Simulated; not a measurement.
# Ni2C: one candidate structure, part 2 of 3

Aim: relax Ni2C from this start, cubic Laves (C15) type (Fd-3m, No. 227), and see where it ends.

DFT PBE, scalar-relativistic, plane waves, PAW. The steps go on from the part before.

## Step 3: A loose first relaxation

input.yaml reads:

```yaml
crystal:
  lattice:
    - [0.0, 3.0095776021, 3.0095776021]
    - [3.0095776021, 0.0, 3.0095776021]
    - [3.0095776021, 3.0095776021, 0.0]
  atoms:
    - { symbol: Ni, position: [0.625, 0.625, 0.625] }
    - { symbol: Ni, position: [0.125, 0.625, 0.625] }
    - { symbol: Ni, position: [0.625, 0.625, 0.125] }
    - { symbol: Ni, position: [0.625, 0.125, 0.625] }
    - { symbol: C, position: [0.0, 0.0, 0.0] }
    - { symbol: C, position: [0.25, 0.25, 0.25] }
basis:
  ecutwfc: 420
kpoints:
  mp_grid: { grid: [6, 6, 6] }
hamiltonian:
  xc: pbe
scf:
  occupations: { method: gaussian, width: 0.1 }
  lower_state_search: "off"
output:
  forces: true
  stress: true
  eigenvalues: true
relax:
  adjacent_minimum: "off"
  f_tol: 0.04
  max_steps: 70
  cell: { stress_tol: 0.4 }
```

Launch:

```console
$ dft run input.yaml --threads 1 --pin off --max-ram 2560MiB --backend cpu --events-out ev --progress --plain --runs-dir out
```

What it wrote:

```text
Warning: RAYON_NUM_THREADS=1 ignored (pool sized by the plan → 1); use --threads N
Engine: dft, x86_64-unknown-linux-gnu
Pseudopotentials: kind: paw
Pseudopotential: Ni, paw, valence charge 18, recommended cutoff 420 eV (normal), Ni.paw
Pseudopotential: C, paw, valence charge 4, recommended cutoff 420 eV (normal), C.paw
Functional definition: PBE
  parameter kappa = 0.804
  parameter beta = 0.06672455060314922
  exchange = pbe_x(kappa = kappa, mu = beta*pi^2/3)
  correlation = pbe_c(beta = beta)
Crystal: 6 atoms, lattice volume = 54.519 Å³
Basis set: ecut = 420 eV, 1067 PW (Γ), exchange–correlation on 60×60×60 points (8 copies of the dense FFT grid, shifted against one another)
Bands: 48, of which v1, the nominal top of the filled ones, is band 40 counted from 1 (39 counted from 0)
Symmetry: 48 space group operations
Space group: Fd-3m (ITA 227), of the structure as read, at distance tolerance 3.8e-5 Å
k-points: 16 of 216
Non-local potential: Ni, projectors of the file, l = 0: 3, l = 1: 2, l = 2: 3, l = 3: 1
Non-local potential: C, projectors of the file, l = 0: 2, l = 1: 2, l = 2: 1
PAW form: soft (Blöchl's): semilocal exchange-correlation on the pseudo side does not see the compensation charge
PAW one-centre angular grid: Ni, 590 points (default); XC on 64 Gauss nodes
PAW one-centre angular grid: C, 110 points (default); XC on 64 Gauss nodes
Initial density: superposition of atomic densities (neutral atoms: chi_scale 0, normalization atom), corrected by the library's trained network
Initial wavefunctions: pseudopotential atomic-orbital guess
Functional: x = pbe(κ = 0.804, μ = 0.2195149727645171), c = pbe(β = 0.06672455060314922)
SCF iter   1: F=—  HF=-23847.813730 eV  |F-HF|=—  |Δ(HF+E_count)|=         —  Δρ=1.67e-2  dr2=4.28e-2  ethr=1.77e-3  ⟨swp⟩=5.4  Hψ=2522  notcnv=0
preconditioner: auto → Kerker (q_TF=auto, 2.908 Å⁻¹)  [metal: Δε(μ)=0.073 eV  Ē_g=6.735 eV  σ=0.100 eV  W_gap=0.39  n_scr=14 (ndim 8)  ℏωp=34.8 eV  f_vac=0.000  D(μ)=2.47/eV (n_scr^D=14)]
SCF iter   2: F=—  HF=-23847.803300 eV  |F-HF|=—  |Δ(HF+E_count)|=   1.04e-2  Δρ=7.33e-3  dr2=8.66e-3  ethr=5.35e-5  ⟨swp⟩=2.1  Hψ=1295  notcnv=0
SCF iter   3: F=—  HF=-23847.801245 eV  |F-HF|=—  |Δ(HF+E_count)|=   2.06e-3  Δρ=1.90e-3  dr2=1.13e-3  ethr=1.08e-5  ⟨swp⟩=2.1  Hψ=1039  notcnv=0
SCF iter   4: F=—  HF=-23847.801145 eV  |F-HF|=—  |Δ(HF+E_count)|=   9.97e-5  Δρ=3.67e-4  dr2=2.90e-5  ethr=1.42e-6  ⟨swp⟩=2.6  Hψ=1236  notcnv=0
SCF iter   5: F=—  HF=-23847.801149 eV  |F-HF|=—  |Δ(HF+E_count)|=   3.85e-6  Δρ=1.16e-4  dr2=2.88e-6  ethr=3.62e-8  ⟨swp⟩=2.1  Hψ=1228  notcnv=0
SCF iter   6: F=—  HF=-23847.801150 eV  |F-HF|=—  |Δ(HF+E_count)|=   1.20e-6  Δρ=1.93e-5  dr2=1.20e-7  ethr=3.59e-9  ⟨swp⟩=2.4  Hψ=1059  notcnv=0
SCF iter   7: F=-23847.801150 eV  HF=-23847.801150 eV  |F-HF|=4.15e-10  |Δ(HF+E_count)|=   3.38e-8  Δρ=6.09e-6  dr2=9.66e-9  ethr=1.25e-10  ⟨swp⟩=8.5  Hψ=3169  notcnv=0
SCF 1 converged in 7 iterations: F = -23847.801150 eV  dr2 = 9.66e-9
relax step   1: F+E_penalty+E_count = -23847.80114995 eV  Δ(F+E_penalty+E_count) = +0.000e0 eV  max|allowed force component| = 1.079e-16 eV/Å  Δτ_max = 0.0000 Å  P = +43.639 GPa  Ω = 54.519 Å³  (7 SCF iters, dr2 threshold 1.00e-7 eV, accepted)
Crystal: 6 atoms, lattice volume = 59.716 Å³
Basis set: ecut = 420 eV, 1211 PW (Γ), exchange–correlation on 60×60×60 points (8 copies of the dense FFT grid, shifted against one another)
Initial density: handed on by an earlier stage of this run
Initial wavefunctions: those handed on with the density
iter 1 solved again at ethr=4.29e-4 eV; its pass at ethr=3.10e-3 eV (dr2=3.43e-1 eV) is discarded
SCF iter   1: F=—  HF=-23848.784305 eV  |F-HF|=—  |Δ(HF+E_count)|=         —  Δρ=1.94e-2  dr2=3.35e-1  ethr=4.29e-4  ⟨swp⟩=1.9  Hψ=3350  notcnv=0
preconditioner: auto → Resta (q_TF=auto, 2.865 Å⁻¹)  ε∞=31.3  [insulator: Δε(μ)=0.112 eV  Ē_g=6.043 eV  σ=0.100 eV  W_gap=0.56  n_scr=26 (ndim 8)  ℏωp=33.3 eV  f_vac=0.000  D(μ)=3.05/eV (n_scr^D=26)  ε∞_Penn≈31.3]
SCF iter   2: F=—  HF=-23848.758067 eV  |F-HF|=—  |Δ(HF+E_count)|=   2.62e-2  Δρ=8.81e-3  dr2=9.48e-2  ethr=4.18e-4  ⟨swp⟩=2.0  Hψ=879  notcnv=0
preconditioner: auto → Kerker (q_TF=auto, 2.865 Å⁻¹)  [metal: Δε(μ)=0.092 eV  Ē_g=6.073 eV  σ=0.100 eV  W_gap=0.48  n_scr=26 (ndim 8)  ℏωp=33.3 eV  f_vac=0.000  D(μ)=3.06/eV (n_scr^D=26)]
SCF iter   3: F=—  HF=-23848.745640 eV  |F-HF|=—  |Δ(HF+E_count)|=   1.24e-2  Δρ=3.13e-3  dr2=7.11e-3  ethr=1.19e-4  ⟨swp⟩=1.4  Hψ=809  notcnv=0
SCF iter   4: F=—  HF=-23848.744610 eV  |F-HF|=—  |Δ(HF+E_count)|=   1.03e-3  Δρ=9.98e-4  dr2=3.61e-4  ethr=8.89e-6  ⟨swp⟩=2.1  Hψ=1221  notcnv=0
SCF iter   5: F=—  HF=-23848.744544 eV  |F-HF|=—  |Δ(HF+E_count)|=   6.63e-5  Δρ=1.24e-4  dr2=9.42e-6  ethr=4.51e-7  ⟨swp⟩=2.0  Hψ=1188  notcnv=0
SCF iter   6: F=-23848.744544 eV  HF=-23848.744544 eV  |F-HF|=1.19e-8  |Δ(HF+E_count)|=   5.65e-7  Δρ=2.44e-5  dr2=2.32e-7  ethr=7.50e-10  ⟨swp⟩=5.9  Hψ=3984  notcnv=0
SCF 2 converged in 6 iterations: F = -23848.744544 eV  dr2 = 2.32e-7
relax step   2: F+E_penalty+E_count = -23848.74454433 eV  Δ(F+E_penalty+E_count) = -9.434e-1 eV  max|allowed force component| = 5.551e-16 eV/Å  Δτ_max = 0.0000 Å  P = +17.031 GPa  Ω = 59.716 Å³  energy of the carried Pulay correction = -7.981e-3 eV  (6 SCF iters, dr2 threshold 6.00e-7 eV, accepted)
Crystal: 6 atoms, lattice volume = 63.592 Å³
Basis set: ecut = 420 eV, 1243 PW (Γ), exchange–correlation on 60×60×60 points (8 copies of the dense FFT grid, shifted against one another)
iter 1 solved again at ethr=2.44e-4 eV; its pass at ethr=3.10e-3 eV (dr2=1.95e-1 eV) is discarded
SCF iter   1: F=—  HF=-23849.002015 eV  |F-HF|=—  |Δ(HF+E_count)|=         —  Δρ=1.34e-2  dr2=1.86e-1  ethr=2.44e-4  ⟨swp⟩=2.0  Hψ=3249  notcnv=0
preconditioner: auto → Kerker (q_TF=auto, 2.835 Å⁻¹)  [metal: Δε(μ)=0.063 eV  Ē_g=5.683 eV  σ=0.100 eV  W_gap=0.34  n_scr=26 (ndim 8)  ℏωp=32.3 eV  f_vac=0.000  D(μ)=4.14/eV (n_scr^D=50)]
SCF iter   2: F=—  HF=-23848.987809 eV  |F-HF|=—  |Δ(HF+E_count)|=   1.42e-2  Δρ=6.53e-3  dr2=5.65e-2  ethr=2.33e-4  ⟨swp⟩=1.4  Hψ=779  notcnv=0
SCF iter   3: F=—  HF=-23848.980612 eV  |F-HF|=—  |Δ(HF+E_count)|=   7.20e-3  Δρ=1.25e-3  dr2=1.67e-3  ethr=7.07e-5  ⟨swp⟩=1.8  Hψ=786  notcnv=0
SCF iter   4: F=—  HF=-23848.980292 eV  |F-HF|=—  |Δ(HF+E_count)|=   3.20e-4  Δρ=5.95e-4  dr2=1.40e-4  ethr=2.09e-6  ⟨swp⟩=2.4  Hψ=1289  notcnv=0
SCF iter   5: F=—  HF=-23848.980269 eV  |F-HF|=—  |Δ(HF+E_count)|=   2.31e-5  Δρ=9.38e-5  dr2=4.57e-6  ethr=1.75e-7  ⟨swp⟩=2.0  Hψ=1210  notcnv=0
SCF iter   6: F=-23848.980270 eV  HF=-23848.980270 eV  |F-HF|=2.21e-8  |Δ(HF+E_count)|=   6.18e-7  Δρ=2.62e-5  dr2=2.23e-7  ethr=7.50e-10  ⟨swp⟩=6.9  Hψ=3575  notcnv=0
SCF 3 converged in 6 iterations: F = -23848.980270 eV  dr2 = 2.23e-7
relax step   3: F+E_penalty+E_count = -23848.98026958 eV  Δ(F+E_penalty+E_count) = -2.357e-1 eV  max|allowed force component| = 3.207e-16 eV/Å  Δτ_max = 0.0000 Å  P = +3.637 GPa  Ω = 63.592 Å³  energy of the carried Pulay correction = -1.348e-2 eV  (6 SCF iters, dr2 threshold 6.00e-7 eV, accepted)
[... 10 lines left out ...]
relax step   4: F+E_penalty+E_count = -23848.99297352 eV  Δ(F+E_penalty+E_count) = -1.270e-2 eV  max|allowed force component| = 5.613e-16 eV/Å  Δτ_max = 0.0000 Å  P = -0.095 GPa  Ω = 64.928 Å³  energy of the carried Pulay correction = -1.529e-2 eV  (6 SCF iters, dr2 threshold 6.00e-7 eV, accepted)
[... 11 lines left out ...]
relax step   5: F+E_penalty+E_count = -23849.02581466 eV  Δ(F+E_penalty+E_count) = -3.284e-2 eV  max|allowed force component| = 4.379e-16 eV/Å  Δτ_max = 0.0000 Å  P = +0.701 GPa  Ω = 64.928 Å³  stress off target by 7.01e-1 GPa  SCF on the basis re-selected at this cell (its energy is not comparable with the rows above)  (6 SCF iters)
[... 12 lines left out ...]
relax step   6: F+E_penalty+E_count = -23849.02611036 eV  Δ(F+E_penalty+E_count) = -2.957e-4 eV  max|allowed force component| = 3.639e-16 eV/Å  Δτ_max = 0.0000 Å  P = +0.053 GPa  Ω = 65.193 Å³  energy of the carried Pulay correction = -3.250e-4 eV  (6 SCF iters, dr2 threshold 6.00e-7 eV, accepted)
iter 1 solved again at ethr=1.42e-7 eV; its pass at ethr=3.10e-3 eV (dr2=1.14e-4 eV) is discarded
SCF iter   1: F=—  HF=-23849.026364 eV  |F-HF|=—  |Δ(HF+E_count)|=         —  Δρ=1.03e-5  dr2=1.50e-8  ethr=1.42e-7  ⟨swp⟩=3.0  Hψ=4497  notcnv=0
eigensolver tolerance schedule: the retry pair's looser diagonalisation over-reported the residual by 7559.25 of it (diagonalisation noise at 0.53 of the residual, at the tolerance the schedule requests for it); recorded, not acted on — ethr = c·dr2/N_el stays at c = 1.0e-1
preconditioner: auto → Kerker (q_TF=auto, 2.823 Å⁻¹)  [metal: Δε(μ)=0.037 eV  Ē_g=5.586 eV  σ=0.100 eV  W_gap=0.21  n_scr=26 (ndim 8)  ℏωp=31.9 eV  f_vac=0.000  D(μ)=4.61/eV (n_scr^D=58)]
SCF iter   2: F=—  HF=-23849.026373 eV  |F-HF|=—  |Δ(HF+E_count)|=   8.88e-6  Δρ=7.11e-6  dr2=1.17e-8  ethr=1.88e-11  ⟨swp⟩=3.0  Hψ=1534  notcnv=0
iter 3 did not close the SCF: its close was put off for the readings that it lacked (scf_convergence_deferred on its scf_iter line)
SCF iter   3: F=-23849.026373 eV  HF=-23849.026373 eV  |F-HF|=1.20e-10  |Δ(HF+E_count)|=   5.04e-9  Δρ=1.50e-6  dr2=4.01e-10  ethr=1.46e-11  ⟨swp⟩=2.1  Hψ=928  notcnv=0
iter 4 did not close the SCF: its close was put off for the readings that it lacked (scf_convergence_deferred on its scf_iter line)
SCF iter   4: F=-23849.026373 eV  HF=-23849.026373 eV  |F-HF|=4.00e-11  |Δ(HF+E_count)|=  3.38e-10  Δρ=3.22e-7  dr2=3.06e-11  ethr=1.00e-12  ⟨swp⟩=2.0  Hψ=1150  notcnv=0
iter 5 did not close the SCF: its close was put off for the readings that it lacked (scf_convergence_deferred on its scf_iter line)
SCF iter   5: F=-23849.026373 eV  HF=-23849.026373 eV  |F-HF|=1.09e-11  |Δ(HF+E_count)|=  3.64e-11  Δρ=2.05e-7  dr2=1.62e-11  ethr=1.00e-12  ⟨swp⟩=1.0  Hψ=768  notcnv=0
SCF iter   6: F=-23849.026373 eV  HF=-23849.026373 eV  |F-HF|=3.64e-12  |Δ(HF+E_count)|=  1.09e-11  Δρ=4.98e-8  dr2=7.71e-13  ethr=1.00e-12  ⟨swp⟩=2.0  Hψ=1958  notcnv=0
SCF 7 converged in 6 iterations: F = -23849.026373 eV  dr2 = 7.71e-13
relax step   7: F+E_penalty+E_count = -23849.02637307 eV  Δ(F+E_penalty+E_count) = -2.627e-4 eV  max|allowed force component| = 3.947e-16 eV/Å  Δτ_max = 0.0000 Å  P = +0.050 GPa  Ω = 65.193 Å³  stress off target by 4.97e-2 GPa  SCF on the basis re-selected at this cell (its energy is not comparable with the rows above)  (6 SCF iters)
basis re-selected at this cell: Δ(F+E_penalty+E_count) = -2.627e-4 eV, ΔP = -0.003 GPa vs the last step (what re-selecting the basis moved, of the pressure what is left beyond the Pulay correction that the steps carried, after the strain that the cell walked since its last selection, with what the two solves' SCF thresholds leave and, on support functions, any second-order correction that the steps lacked; it is no measure of the basis error at this ecutwfc). This SCF's stress stands 4.97e-2 GPa from its target on what of the cell is left free (relax.cell.stress_tol is 4.00e-1 GPa) and its largest allowed force component is 3.95e-16 eV/Å (relax.f_tol is 4.00e-2 eV/Å): within both
SCF converged after 6 iterations
Free energy (F): -23849.026373 eV
Harris-Foulkes:  -23849.026373 eV  (|F-HF|=3.64e-12)
Internal energy: -23849.003318 eV  (E = F + TS)
E sigma→0 (E₀):  -23849.014846 eV
Entropy (-TS):   -0.023055 eV (-3.843 meV/atom)
Fermi energy:    13.924316 eV
--- Per-component energies (eV) ---
  E_band       = -1382.491207
  E_kinetic    = 1280.369969
  E_local      = -17530.434049  (includes V_loc(G=0)·N_el)
  E_nonlocal   = 2613.150705
  E_hartree    = 7463.411983
  E_xc         = -426.519152
  E_vxc        = -544.779186  (∫ρ·V_xc dr)
  E_paw        = -6723.525880  (= ΣΔE_a)
  E_vpaw       = -2127.624976  (= ΣTr[D̂ρ^β])
  E_aug_tail   = 0.002339  (compensation charges beyond the density's cutoff)
  E_ewald      = -10525.459231
  E_smearing   = -0.023055  (= −TS)
  E_closure    = -0.000000  (closes the sum)
  Σ components = -23849.026373   (vs F -23849.026373, Δ=0.00e0)
--- Forces (eV/Å), atoms counted from 1 ---
  atom   1  Ni    -0.00000000     0.00000000     0.00000000
  atom   2  Ni    -0.00000000    -0.00000000    -0.00000000
  atom   3  Ni    -0.00000000    -0.00000000     0.00000000
  atom   4  Ni    -0.00000000     0.00000000     0.00000000
  atom   5  C      0.00000000     0.00000000     0.00000000
  atom   6  C     -0.00000000    -0.00000000    -0.00000000
  max |Σ_I F_I| component: 2.96e-16 eV/Å
--- Stress (GPa, compression-positive) ---
        0.049718      -0.000000       0.000000
       -0.000000       0.049718      -0.000000
        0.000000      -0.000000       0.049718
  P = ⅓ Tr σ = 0.0497 GPa (0.497 kbar)
--- Band table (eV; the first three rows and the last of 16) ---
  k-point 0: bands = ["-89.3487", "-89.2704", "-89.2704", "-89.2704", "-50.3009", "-49.9142", "-49.9142", "-49.9142", "-49.6494", "-49.6494", "-49.5695", "-49.5695", "-49.5695", "-49.4750", "-49.4750", "-49.4750", "1.6938", "6.4531", "7.5211", "9.4101", "9.4101", "9.4101", "9.9596", "9.9596", "9.9596", "10.7808", "10.7808", "12.5260", "12.5260", "12.5260", "13.1272", "13.1272", "13.1272", "13.2187", "13.2187", "13.2187", "13.3169", "13.3169", "13.8371", "14.3924", "14.3924", "14.3924", "14.7879", "14.7879", "14.7879", "15.7773", "19.8405", "19.8405"]
  k-point 1: bands = ["-89.3448", "-89.2743", "-89.2704", "-89.2704", "-50.2792", "-49.9226", "-49.9083", "-49.9083", "-49.6446", "-49.6446", "-49.5839", "-49.5704", "-49.5704", "-49.4851", "-49.4851", "-49.4750", "1.9221", "6.0055", "7.6114", "9.5250", "9.5250", "9.7314", "9.9971", "10.0437", "10.0437", "10.8351", "10.8351", "11.6077", "12.1408", "12.1408", "12.8306", "13.0652", "13.0652", "13.2095", "13.2097", "13.2097", "13.5567", "13.5567", "14.1242", "14.1242", "14.3923", "14.4014", "14.7456", "14.7456", "15.1681", "15.8185", "20.0224", "20.0224"]
  k-point 2: bands = ["-89.3354", "-89.2837", "-89.2704", "-89.2704", "-50.2286", "-49.9462", "-49.8962", "-49.8962", "-49.6311", "-49.6311", "-49.6130", "-49.5741", "-49.5741", "-49.5076", "-49.5076", "-49.4750", "2.5355", "5.1326", "7.6376", "9.4871", "9.8299", "9.8299", "10.1982", "10.1982", "10.5992", "10.9644", "10.9644", "11.6203", "11.7309", "11.7309", "11.9398", "12.7257", "12.7257", "13.1590", "13.1590", "13.1913", "13.3582", "13.3582", "13.7540", "13.7540", "14.3922", "14.4561", "14.7503", "15.1389", "15.1389", "17.1263", "20.3313", "20.3313"]
  k-point 15: bands = ["-89.3096", "-89.3096", "-89.2704", "-89.2704", "-50.0861", "-50.0861", "-49.8652", "-49.8652", "-49.6353", "-49.6353", "-49.5946", "-49.5946", "-49.5508", "-49.5508", "-49.5103", "-49.5103", "3.9281", "3.9281", "8.2179", "8.2179", "9.9215", "9.9215", "10.5085", "10.5085", "10.7310", "10.7310", "11.4153", "11.4153", "11.5745", "11.5745", "12.3213", "12.3213", "12.4795", "12.4795", "12.9036", "12.9036", "13.1278", "13.1278", "13.3748", "13.3748", "14.1195", "14.1195", "15.3044", "15.3044", "16.6223", "16.6223", "20.5669", "20.5669"]
--- Relaxed structure (5 steps of the walk, 5 accepted, 2 SCFs on fresh bases) ---
  F+E_penalty+E_count = -23849.02637307 eV   max|allowed force component| = 3.947e-16 eV/Å   (the final SCF, on the basis selected at the relaxed cell)
  cell:  # Å, volume = 65.1926 Å³
    - [-2.8263383074925305e-34, 3.1944013082363654, 3.1944013082363654]
    - [3.1944013082363654, 9.553813891636807e-35, 3.1944013082363654]
    - [3.1944013082363654, 3.1944013082363654, 7.961518801399355e-35]
  atoms:
    - { symbol: Ni, position: [0.6250000000000001, 0.6250000000000001, 0.6250000000000001] }
    - { symbol: Ni, position: [0.125, 0.6250000000000001, 0.6250000000000002] }
    - { symbol: Ni, position: [0.6250000000000001, 0.6250000000000001, 0.125] }
    - { symbol: Ni, position: [0.6250000000000001, 0.125, 0.6250000000000002] }
    - { symbol: C, position: [-9.57261842053311e-35, 2.357949922562479e-34, -8.82547367800492e-35] }
    - { symbol: C, position: [0.25000000000000006, 0.25000000000000006, 0.25000000000000006] }
```

It took 26 s on 1 thread of AMD EPYC 7R43 (Zen 3), shared host; peak memory 0.41 GiB.

Step by step:

```csv
step,E - E(step 1) (eV/cell),largest force component (eV/Å),pressure (GPa),volume (Å³)
1,0.0000,0.0000,43.64,54.52
2,-0.9434,0.0000,17.03,59.72
3,-1.1791,0.0000,3.64,63.59
4,-1.1918,0.0000,-0.10,64.93
5,-1.2247,0.0000,0.70,64.93
6,-1.2250,0.0000,0.05,65.19
7,-1.2252,0.0000,0.05,65.19
```

Step 1 is the start. Steps 5, 7 each repeat the geometry before them on a plane-wave basis chosen anew, so the energy can jump there without any move.

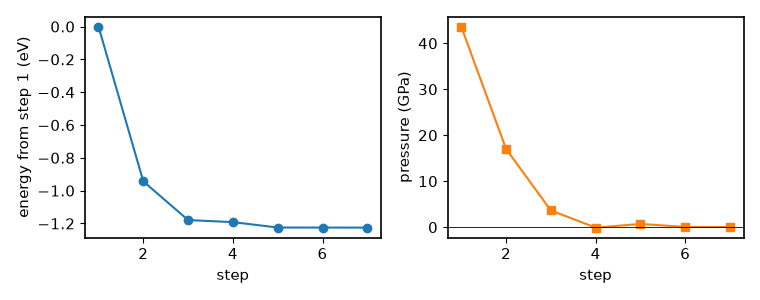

Energy and pressure along the relaxation.

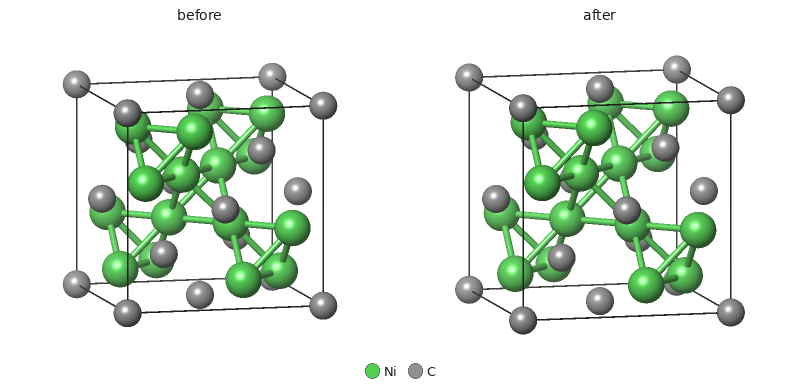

Before and after, at one scale.

Lengths and angles in the start's conventional setting:

|  | before | after | change |
| --- | --- | --- | --- |
| a (Å) | 6.019 | 6.389 | +6.1 % |
| b (Å) | 6.019 | 6.389 | +6.1 % |
| c (Å) | 6.019 | 6.389 | +6.1 % |
| volume (Å³/atom) | 9.09 | 10.87 | +19.6 % |
| shortest distance (Å) | 2.128 | 2.259 | +6.1 % |
| space group (0.01 Å) | Fd-3m | Fd-3m | same |

The run keeps the 48 symmetry operations of the start, so it could not have lowered the symmetry.

(Part 2 of 3 ends here.)
